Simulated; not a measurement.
# Dielectric response of CdS (10-10) films

Wanted: ε of wurtzite CdS (10-10) by finite fields on slabs, and the band edges against the vacuum where run.

Main program and level: unnamed code; plane-wave DFT, PBE, built-in PAW, in the first sound run; inputs show where later runs differ.

### Step 1. Set-up

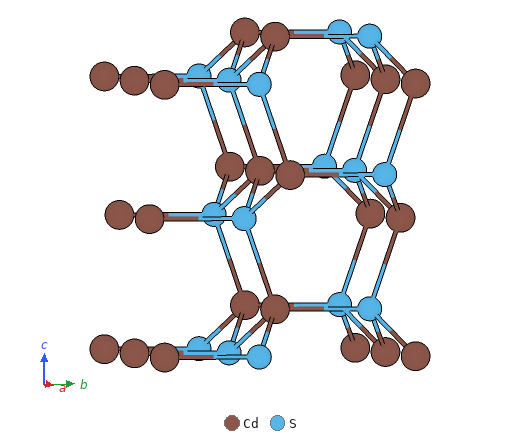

The starting structure, seen from the side, with the c axis up (cadmium brown, sulfur blue). 2×1×1 cells are drawn. Some periodic images of atoms are drawn too.

The cell holds 12 atoms: 6 Cd and 6 S. Its edges and angles: a = 4.140 Å, b = 6.720 Å, c = 26.366 Å, α = 90.0°, β = 90.0°, γ = 90.0°. It derives from CdS (wurtzite CdS). Vacuum lies along c.

### Step 2. Relaxation, 12 atoms, units 3

The structure is relaxed first, because levels and dipoles at a surface follow the positions of the outer atoms.

Input file input.yaml:

```yaml
crystal:
  lattice:
    - [4.14, 0.0, 0.0]
    - [0.0, 6.72, 0.0]
    - [0.0, 0.0, 26.3658054006]
  atoms:
    - { symbol: Cd, position: [0.0, 0.0, 0.3413512261] }
    - { symbol: S, position: [0.0, 0.377, 0.3413512261] }
    - { symbol: Cd, position: [0.5, 0.5, 0.3866794472] }
    - { symbol: S, position: [0.5, 0.877, 0.3866794472] }
    - { symbol: Cd, position: [0.5, 0.0, 0.4773358894] }
    - { symbol: S, position: [0.5, 0.377, 0.4773358894] }
    - { symbol: Cd, position: [0.0, 0.5, 0.5226641106] }
    - { symbol: S, position: [0.0, 0.877, 0.5226641106] }
    - { symbol: Cd, position: [0.0, 0.0, 0.6133205528] }
    - { symbol: S, position: [0.0, 0.377, 0.6133205528] }
    - { symbol: Cd, position: [0.5, 0.5, 0.6586487739] }
    - { symbol: S, position: [0.5, 0.877, 0.6586487739] }
kpoints:
  mp_grid: { grid: [6, 4, 1] }
hamiltonian:
  xc: pbe
scf:
  occupations: { method: fixed }
  convergence: { dr2_threshold: 1.0e-09 }
efield:
  axis: 3
  dipole_correction: true
  ramp_position: 0.97
  ramp_width: 0.06
relax:
  f_tol: 0.003
  max_steps: 100
output:
  write_potential: true
  write_density: true
  volumetric_format: npy
```

Launch:

```sh
$ dft run input.yaml --threads 8 --pin off --max-ram 12288MiB --backend cpu --events-out ev --progress --plain --runs-dir out
```

Numbers of over 12 decimals in the logs are rounded to 6 here.

What it wrote:

```text
Engine: dft, aarch64-unknown-linux-gnu
Pseudopotentials: kind: paw
Pseudopotential: Cd, paw, valence charge 20, recommended cutoff 420 eV (normal), Cd.paw
Pseudopotential: S, paw, valence charge 6, recommended cutoff 420 eV (normal), S.paw
Functional definition: PBE
  parameter kappa = 0.804
  parameter beta = 0.066725
  exchange = pbe_x(kappa = kappa, mu = beta*pi^2/3)
  correlation = pbe_c(beta = beta)
Crystal: 12 atoms, lattice volume = 733.518 Å³
Basis set: ecut = 420 eV, 14327 PW (Γ), exchange–correlation on 60×90×360 points (8 copies of the dense FFT grid, shifted against one another)
Bands: 94, of which v1, the nominal top of the filled ones, is band 78 counted from 1 (77 counted from 0)
Symmetry: 2 space group operations
k-points: 12 of 24 (time reversal used)
Non-local potential: Cd, projectors of the file, l = 0: 3, l = 1: 2, l = 2: 2, l = 3: 1
Non-local potential: S, projectors of the file, l = 0: 2, l = 1: 2, l = 2: 2
PAW form: soft (Blöchl's): semilocal exchange-correlation on the pseudo side does not see the compensation charge
PAW one-centre angular grid: Cd, 590 points (default); XC on 64 Gauss nodes
PAW one-centre angular grid: S, 110 points (default); XC on 64 Gauss nodes
Initial density: superposition of atomic densities (neutral atoms: chi_scale 0, normalization atom), corrected by the library's trained network
Initial wavefunctions: pseudopotential atomic-orbital guess
Functional: x = pbe(κ = 0.804, μ = 0.219515), c = pbe(β = 0.066725)
SCF iter   1: F=—  HF=-54944.965518 eV  |F-HF|=—  |Δ(HF+E_count)|=         —  Δρ=7.80e-4  dr2=1.40e-2  ethr=1.77e-3  p=0.000 e·Å  D=3.35e-14 V/Å  ΔV_dip=-0.00 eV  dr2_dipole=1.54e-9  V_vac-E_F(+/−)=5.05/5.05 eV  ⟨swp⟩=5.3  Hψ=3844  notcnv=0  defer=166
efield: sawtooth ramp at fractional position 0.9700 (set: `efield.ramp_position`, or a place that a band, a saddle search or an elastic batch's reference lends), width 0.0600; the density the first Hamiltonian is built on has a dipole p = 0.000 e·Å; the dipole correction subtracts the counter field D = 3.35e-14 V/Å, which shifts the + side's vacuum level by -0.00 eV against the − side's; the planar-averaged density in the ramp window peaks in size at 1.6e-6 e/Å³
preconditioner: auto → Resta (q_TF=auto, 2.108 Å⁻¹)  ε∞=2.7  [insulator: Δε(μ)=0.833 eV  Ē_g=10.959 eV  n_scr=126 (ndim 8)  ℏωp=14.2 eV  f_vac=0.577  ε∞_Penn≈2.7  vacuum switching on, ρ_ref=8.7e-3 e/Å³]
SCF iter   2: F=—  HF=-54944.965524 eV  |F-HF|=—  |Δ(HF+E_count)|=   5.78e-6  Δρ=3.55e-4  dr2=1.16e-3  ethr=9.00e-6  p=0.000 e·Å  D=6.01e-6 V/Å  ΔV_dip=-0.00 eV  dr2_dipole=1.39e-9  V_vac-E_F(+/−)=5.10/5.10 eV  ⟨swp⟩=3.2  Hψ=2058  notcnv=0  defer=168
density mixer auto → msr1: gapped (density of states about μ 0.15 of a free-electron gas's, 126 screened modes)
SCF iter   3: F=—  HF=-54944.965880 eV  |F-HF|=—  |Δ(HF+E_count)|=   3.56e-4  Δρ=1.47e-4  dr2=2.04e-4  ethr=7.41e-7  p=-0.000 e·Å  D=-5.11e-7 V/Å  ΔV_dip=0.00 eV  dr2_dipole=9.71e-11  V_vac-E_F(+/−)=5.09/5.09 eV  ⟨swp⟩=2.0  Hψ=1581  notcnv=0  defer=168
SCF iter   4: F=—  HF=-54944.966116 eV  |F-HF|=—  |Δ(HF+E_count)|=   2.36e-4  Δρ=4.02e-5  dr2=1.83e-5  ethr=1.31e-7  p=0.000 e·Å  D=1.19e-6 V/Å  ΔV_dip=-0.00 eV  dr2_dipole=1.13e-10  V_vac-E_F(+/−)=5.09/5.09 eV  ⟨swp⟩=2.0  Hψ=1690  notcnv=0  defer=168
SCF iter   5: F=—  HF=-54944.966063 eV  |F-HF|=—  |Δ(HF+E_count)|=   5.24e-5  Δρ=1.76e-5  dr2=4.58e-6  ethr=1.17e-8  p=-0.000 e·Å  D=-6.95e-7 V/Å  ΔV_dip=0.00 eV  dr2_dipole=4.82e-11  V_vac-E_F(+/−)=5.09/5.09 eV  ⟨swp⟩=2.0  Hψ=1666  notcnv=0  defer=166
SCF iter   6: F=—  HF=-54944.966203 eV  |F-HF|=—  |Δ(HF+E_count)|=   1.40e-4  Δρ=5.26e-6  dr2=2.53e-7  ethr=2.94e-9  p=0.000 e·Å  D=1.79e-7 V/Å  ΔV_dip=-0.00 eV  dr2_dipole=2.42e-12  V_vac-E_F(+/−)=5.09/5.09 eV  ⟨swp⟩=2.0  Hψ=1405  notcnv=0  defer=159
SCF iter   7: F=—  HF=-54944.966204 eV  |F-HF|=—  |Δ(HF+E_count)|=   5.06e-7  Δρ=2.31e-6  dr2=3.53e-8  ethr=1.62e-10  p=-0.000 e·Å  D=-1.92e-7 V/Å  ΔV_dip=0.00 eV  dr2_dipole=4.63e-12  V_vac-E_F(+/−)=5.09/5.09 eV  ⟨swp⟩=2.0  Hψ=1666  notcnv=0  defer=159
SCF iter   8: F=—  HF=-54944.966204 eV  |F-HF|=—  |Δ(HF+E_count)|=   1.43e-8  Δρ=5.56e-7  dr2=2.54e-9  ethr=2.26e-11  p=0.000 e·Å  D=1.82e-7 V/Å  ΔV_dip=-0.00 eV  dr2_dipole=3.57e-12  V_vac-E_F(+/−)=5.09/5.09 eV  ⟨swp⟩=2.0  Hψ=1810  notcnv=0  defer=159
SCF iter   9: F=-54944.966204 eV  HF=-54944.966204 eV  |F-HF|=2.84e-10  |Δ(HF+E_count)|=   3.54e-9  Δρ=1.71e-7  dr2=3.11e-10  ethr=1.00e-12  p=-0.000 e·Å  D=-2.84e-7 V/Å  ΔV_dip=0.00 eV  dr2_dipole=8.07e-12  V_vac-E_F(+/−)=5.09/5.09 eV  ⟨swp⟩=8.0  Hψ=5872  notcnv=0
SCF 1 converged in 9 iterations: F = -54944.966204 eV  dr2 = 3.11e-10
  greatest PAW one-centre occupation: 1.000 electrons in one spin orbital (limit 2), on the Cd atom at site 8 (counted from 0), in its partial waves of l = 0
relax step   1: F+E_penalty+E_count = -54944.96620362 eV  Δ(F+E_penalty+E_count) = +0.000e0 eV  max|allowed force component| = 8.416e-1 eV/Å  Δτ_max = 0.0000 Å  (9 SCF iters, accepted)
Initial density: handed on by an earlier stage of this run
Initial wavefunctions: those handed on with the density
iter 1 solved again at ethr=1.47e-4 eV; its pass at ethr=3.10e-3 eV (dr2=2.30e-1 eV) is discarded
SCF iter   1: F=—  HF=-54945.590939 eV  |F-HF|=—  |Δ(HF+E_count)|=         —  Δρ=3.90e-3  dr2=2.28e-1  ethr=1.47e-4  p=-0.000 e·Å  D=-2.84e-7 V/Å  ΔV_dip=0.00 eV  dr2_dipole=1.28e-11  V_vac-E_F(+/−)=5.09/5.09 eV  ⟨swp⟩=1.6  Hψ=3963  notcnv=0  defer=168
efield: sawtooth ramp at fractional position 0.9700 (set: `efield.ramp_position`, or a place that a band, a saddle search or an elastic batch's reference lends), width 0.0600; the density the first Hamiltonian is built on has a dipole p = -0.000 e·Å; the dipole correction subtracts the counter field D = -2.84e-7 V/Å, which shifts the + side's vacuum level by +0.00 eV against the − side's; the planar-averaged density in the ramp window peaks in size at 1.5e-8 e/Å³
preconditioner: auto → Resta (q_TF=auto, 2.108 Å⁻¹)  ε∞=2.7  [insulator: Δε(μ)=1.121 eV  Ē_g=10.949 eV  n_scr=126 (ndim 8)  ℏωp=14.2 eV  f_vac=0.580  ε∞_Penn≈2.7  vacuum switching on, ρ_ref=8.7e-3 e/Å³]
SCF iter   2: F=—  HF=-54945.545472 eV  |F-HF|=—  |Δ(HF+E_count)|=   4.55e-2  Δρ=2.15e-3  dr2=3.68e-2  ethr=1.46e-4  p=0.000 e·Å  D=1.38e-6 V/Å  ΔV_dip=-0.00 eV  dr2_dipole=1.78e-10  V_vac-E_F(+/−)=5.31/5.31 eV  ⟨swp⟩=2.9  Hψ=1266  notcnv=0  defer=168  κ⁻¹=1.0e0(r=1)
[...]
relax step   5: F+E_penalty+E_count = -54945.81198742 eV  Δ(F+E_penalty+E_count) = -8.652e-3 eV  max|allowed force component| = 1.000e-1 eV/Å  Δτ_max = 0.1006 Å  (9 SCF iters, accepted)
[...]
relax step   6: F+E_penalty+E_count = -54945.81513746 eV  Δ(F+E_penalty+E_count) = -3.150e-3 eV  max|allowed force component| = 2.352e-2 eV/Å  Δτ_max = 0.0251 Å  (8 SCF iters, accepted)
SCF iter   1: F=—  HF=-54945.815142 eV  |F-HF|=—  |Δ(HF+E_count)|=         —  Δρ=5.75e-5  dr2=1.10e-4  ethr=3.26e-7  p=0.000 e·Å  D=1.03e-7 V/Å  ΔV_dip=-0.00 eV  dr2_dipole=7.32e-13  V_vac-E_F(+/−)=5.92/5.92 eV  ⟨swp⟩=2.5  Hψ=2037  notcnv=0  defer=168
efield: sawtooth ramp at fractional position 0.9700 (set: `efield.ramp_position`, or a place that a band, a saddle search or an elastic batch's reference lends), width 0.0600; the density the first Hamiltonian is built on has a dipole p = 0.000 e·Å; the dipole correction subtracts the counter field D = 1.03e-7 V/Å, which shifts the + side's vacuum level by -0.00 eV against the − side's; the planar-averaged density in the ramp window peaks in size at 6.2e-8 e/Å³
preconditioner: auto → Resta (q_TF=auto, 2.108 Å⁻¹)  ε∞=2.7  [insulator: Δε(μ)=1.448 eV  Ē_g=11.009 eV  n_scr=126 (ndim 8)  ℏωp=14.2 eV  f_vac=0.579  ε∞_Penn≈2.7  vacuum switching on, ρ_ref=8.8e-3 e/Å³]
SCF iter   2: F=—  HF=-54945.815167 eV  |F-HF|=—  |Δ(HF+E_count)|=   2.57e-5  Δρ=3.57e-5  dr2=1.03e-5  ethr=7.05e-8  p=-0.000 e·Å  D=-5.39e-8 V/Å  ΔV_dip=0.00 eV  dr2_dipole=2.83e-13  V_vac-E_F(+/−)=5.91/5.91 eV  ⟨swp⟩=2.0  Hψ=1368  notcnv=0  defer=163  κ⁻¹=1.0e0(r=1)
density mixer auto → broyden: gapped, where msr1 would fit the directions that read negative (density of states about μ 0.04 of a free-electron gas's, 126 screened modes)
SCF iter   3: F=—  HF=-54945.815273 eV  |F-HF|=—  |Δ(HF+E_count)|=   1.05e-4  Δρ=1.73e-5  dr2=2.66e-6  ethr=6.59e-9  p=0.000 e·Å  D=2.37e-8 V/Å  ΔV_dip=-0.00 eV  dr2_dipole=1.32e-13  V_vac-E_F(+/−)=5.91/5.91 eV  ⟨swp⟩=2.0  Hψ=1626  notcnv=0  defer=102  κ⁻¹=3.3e-2(r=2)
SCF iter   4: F=—  HF=-54945.815272 eV  |F-HF|=—  |Δ(HF+E_count)|=   2.54e-7  Δρ=4.98e-6  dr2=1.84e-7  ethr=1.71e-9  p=-0.000 e·Å  D=-5.39e-8 V/Å  ΔV_dip=0.00 eV  dr2_dipole=5.20e-14  V_vac-E_F(+/−)=5.91/5.91 eV  ⟨swp⟩=2.0  Hψ=1626  notcnv=0  defer=102  κ⁻¹=3.2e-3(r=3)
SCF iter   5: F=—  HF=-54945.815272 eV  |F-HF|=—  |Δ(HF+E_count)|=   6.03e-8  Δρ=1.78e-6  dr2=2.14e-8  ethr=1.18e-10  p=-0.000 e·Å  D=-1.64e-8 V/Å  ΔV_dip=0.00 eV  dr2_dipole=7.80e-15  V_vac-E_F(+/−)=5.91/5.91 eV  ⟨swp⟩=2.0  Hψ=1644  notcnv=0  defer=102  κ⁻¹=2.3e-4(r=4)
SCF iter   6: F=—  HF=-54945.815272 eV  |F-HF|=—  |Δ(HF+E_count)|=   1.76e-8  Δρ=4.97e-7  dr2=1.37e-9  ethr=1.37e-11  p=-0.000 e·Å  D=-3.50e-8 V/Å  ΔV_dip=0.00 eV  dr2_dipole=2.21e-14  V_vac-E_F(+/−)=5.91/5.91 eV  ⟨swp⟩=2.0  Hψ=1566  notcnv=0  defer=102  κ⁻¹=1.6e-5(r=5)
SCF iter   7: F=-54945.815272 eV  HF=-54945.815272 eV  |F-HF|=2.47e-10  |Δ(HF+E_count)|=   1.70e-9  Δρ=1.64e-7  dr2=1.30e-10  ethr=1.00e-12  p=-0.000 e·Å  D=-4.94e-9 V/Å  ΔV_dip=0.00 eV  dr2_dipole=1.82e-14  V_vac-E_F(+/−)=5.91/5.91 eV  ⟨swp⟩=7.0  Hψ=5494  notcnv=0
SCF 7 converged in 7 iterations: F = -54945.815272 eV  dr2 = 1.30e-10
relax step   7: F+E_penalty+E_count = -54945.81527246 eV  Δ(F+E_penalty+E_count) = -1.350e-4 eV  max|allowed force component| = 1.628e-3 eV/Å  Δτ_max = 0.0027 Å  (7 SCF iters, accepted)
NSCF: frozen V_eff on 12 k-points
the band table was solved once a step of the walk had ended and its energy, with any forces and stress, was formed, with the checks that follow a solve (6220 applications of the Hamiltonian). They found nothing against the state; the energy, forces and stress were not computed again (output.eigenvalues in the input reference)
WARN: The output density's exchange-correlation potential varies sharply where the density is thin. Do not read a vacuum level from v_tot or v_xc, or from such a field of the output density. On a cell that repeats whose density bears no net charge and no dipole along the vacuum's axis use v_es (v_loc + v_h of the components); under efield.dipole_correction with no amplitude use v_es + v_field, which holds any externa [...]
SCF converged after 7 iterations
Stability not checked: this state was not tested for a lower state beside it, because the mixer in use, unlike msr1, does not test its closes by its own steps (another_mixer; see scf.mixing.algorithm and scf.lower_state_search)
Free energy (F): -54945.815272 eV
Harris-Foulkes:  -54945.815272 eV  (|F-HF|=2.47e-10)
Internal energy: -54945.815272 eV  (E = F + TS)
E sigma→0 (E₀):  -54945.815272 eV
Fermi energy:    -0.671986 eV
Dipole field:    D = -0.000000 V/Å  (p = -0.000000 e·Å, saw-weighted, corrected)
Work function:   Φ+ = 5.9124 eV   Φ− = 5.9124 eV
Levels:          The Fermi level and band energies are counted from a zero that moves with the ramp; work functions are not
--- Per-component energies (eV) ---
  E_band       = -4225.321604
  E_kinetic    = 3664.837703
  E_local      = -153521.563315  (includes V_loc(G=0)·N_el)
  E_nonlocal   = 372.742390
  E_hartree    = 75190.435539
  E_xc         = -1640.059238
  E_vxc        = -1850.025597  (∫ρ·V_xc dr)
  E_paw        = -28102.634442  (= ΣΔE_a)
  E_vpaw       = -3272.183466  (= ΣTr[D̂ρ^β])
  E_aug_tail   = 0.000091  (compensation charges beyond the density's cutoff)
  E_efield     = 0.000000  (sawtooth field / dipole correction)
  E_vefield    = -0.000000  (∫n·V_field dr)
  E_ewald      = 49090.426000
  E_smearing   = -0.000000  (= −TS)
  E_closure    = 0.000000  (closes the sum)
  Σ components = -54945.815272   (vs F -54945.815272, Δ=0.00e0)
--- Forces (eV/Å), atoms counted from 1 ---
  atom   1  Cd     0.00000000    -0.00132780     0.00143350
  atom   2  S      0.00000000     0.00095722    -0.00061410
  atom   3  Cd     0.00000000     0.00041159     0.00019836
  atom   4  S      0.00000000    -0.00040315    -0.00124310
  atom   5  Cd     0.00000000    -0.00126639     0.00000162
  atom   6  S      0.00000000     0.00162836    -0.00008111
  atom   7  Cd     0.00000000    -0.00126635    -0.00000121
  atom   8  S      0.00000000     0.00162794     0.00008088
  atom   9  Cd     0.00000000     0.00041162    -0.00019810
  atom  10  S      0.00000000    -0.00040299     0.00124274
  atom  11  Cd     0.00000000    -0.00132785    -0.00143326
  atom  12  S      0.00000000     0.00095722     0.00061386
  max |Σ_I F_I| component: 5.90e-7 eV/Å
--- Band table (eV; the first three rows and the last of 12) ---
  k-point 0: bands = [... 74 lower, -1.1390, -0.9589, -0.8068, -0.6720, 0.7774, 1.5736, 2.3546, 2.5480, ... 12 higher]
  k-point 1: bands = [... 74 lower, -1.1482, -1.0938, -0.9454, -0.7997, 1.3944, 1.8326, 2.3955, 2.4302, ... 12 higher]
  k-point 2: bands = [... 74 lower, -1.1546, -1.1546, -1.0413, -1.0413, 2.1286, 2.1286, 2.4335, 2.4335, ... 12 higher]
  k-point 11: bands = [... 74 lower, -1.8728, -1.8728, -1.6829, -1.6829, 2.7426, 2.7426, 2.9899, 2.9899, ... 12 higher]
--- Relaxed structure (7 steps of the walk, 7 accepted, 0 SCFs on fresh bases) ---
  F+E_penalty+E_count = -54945.81527246 eV   max|allowed force component| = 1.628e-3 eV/Å
  atoms:
    - { symbol: Cd, position: [0.0, 0.045037, 0.359262] }
    - { symbol: S, position: [0.0, 0.383117, 0.326944] }
    - { symbol: Cd, position: [0.5, 0.483326, 0.375532] }
    - { symbol: S, position: [0.5, 0.866599, 0.388290] }
    - { symbol: Cd, position: [0.5, -0.013321, 0.482193] }
    - { symbol: S, position: [0.5, 0.366242, 0.471006] }
    - { symbol: Cd, position: [0.0, 0.486679, 0.517807] }
    - { symbol: S, position: [0.0, 0.866242, 0.528994] }
    - { symbol: Cd, position: [0.0, -0.016674, 0.624468] }
    - { symbol: S, position: [0.0, 0.366599, 0.611710] }
    - { symbol: Cd, position: [0.5, 0.545037, 0.640738] }
    - { symbol: S, position: [0.5, 0.883117, 0.673056] }
```

Run time: 59 s. Hardware: 8 threads of Arm Neoverse V2, shared host; peak memory 2.8 GiB.

The steps of the relaxation:

```tsv
step	energy less that of the first step (eV)	largest force component (eV/Å)
1	0.0000	0.8416
2	-0.5740	0.4248
3	-0.7824	0.1512
4	-0.8371	0.0857
5	-0.8458	0.1000
6	-0.8489	0.0235
7	-0.8491	0.0016
```

The run keeps the 2 symmetry operations that it works with, so distortions that break them were not tested.

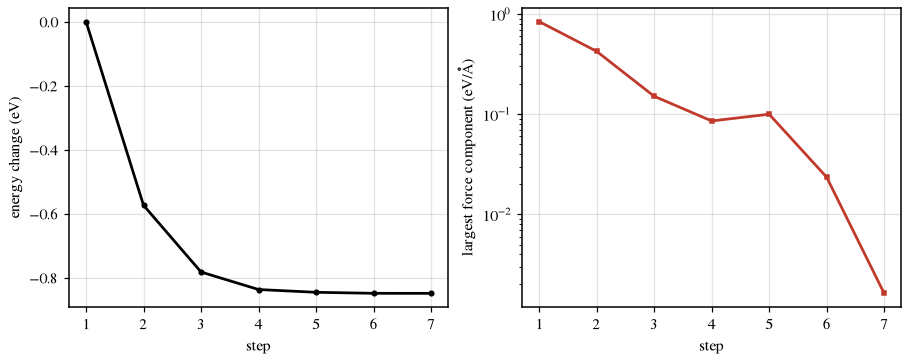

Energy and largest force along the relaxation.

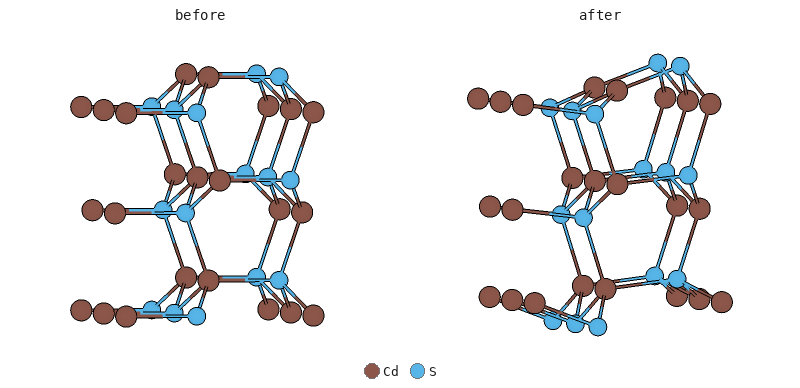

The structure before and after the relaxation, drawn at the same scale.

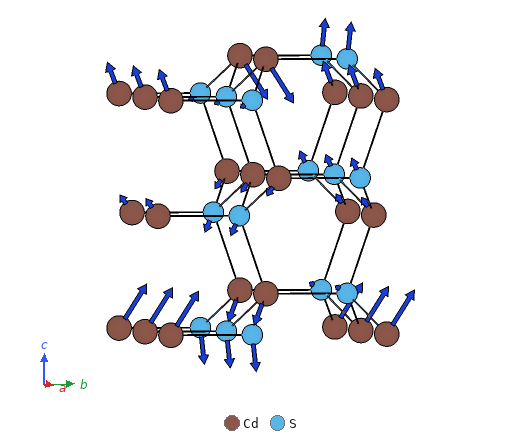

Displacements in the relaxation, exaggerated; the longest in the cell stands for 0.56 Å. 2×1×1 cells are drawn. Some periodic images of atoms are drawn too.

The atoms that moved most (Å):

```tsv
atom	dx	dy	dz	length
Cd11	0.000	0.303	-0.472	0.561
Cd1	0.000	0.303	0.472	0.561
S12	0.000	0.041	0.380	0.382
S2	0.000	0.041	-0.380	0.382
Cd3	0.000	-0.112	-0.294	0.315
Cd9	0.000	-0.112	0.294	0.315
S8	0.000	-0.072	0.167	0.182
S6	0.000	-0.072	-0.167	0.182
```

This step gave:

```
gap on the k-mesh             : 1.449 eV
dipole along the normal       : -4.04e-7 e·Å
ionisation energy, upper face : 5.912 eV
electron affinity, upper face : 4.463 eV
```

Running mean over 3.585 Å of the planar mean; the ramp of the sawtooth is left out. Table of electron's electrostatic potential energy less the highest filled level by z:

```tsv
z (Å)	electron's electrostatic potential energy less the highest filled level (eV)
4	5.91
6	5.77
8	1.79
10	-1.24
12	-1.21
14	-1.17
16	-1.32
18	0.631
20	5.49
22	5.91
```

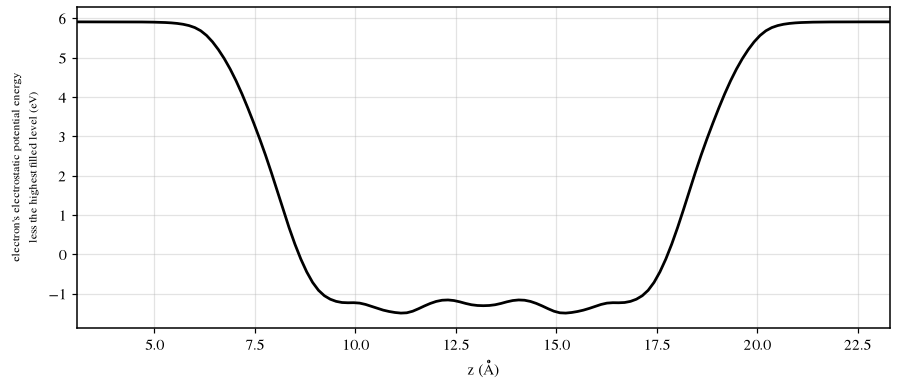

Electron's electrostatic potential energy less the highest filled level against z.

The relaxation took 7 steps and lowered the energy by 0.85 eV; the largest force on the free atoms ends at 0.0016 eV/Å.

The gap is 1.45 eV, with the valence edge 5.91 eV and the conduction edge 4.46 eV under the upper vacuum level.

(Part 1 of 5 ends here.)

[Logs are printed without paths, hosts, clocks, repeated set-up lines and the standing remarks that a program may print on its own settings, such as how far it seeks lower states.]

[Hosts, paths, dates, database ids (printed as entryN), source tags and the programs' standing remarks are cut or masked in the printed files.]

[Maps of the electrostatic potential energy from the program leave out the sawtooth potential of an applied field or a dipole correction, so their vacuum need not be flat; planar profiles and work functions include it.]
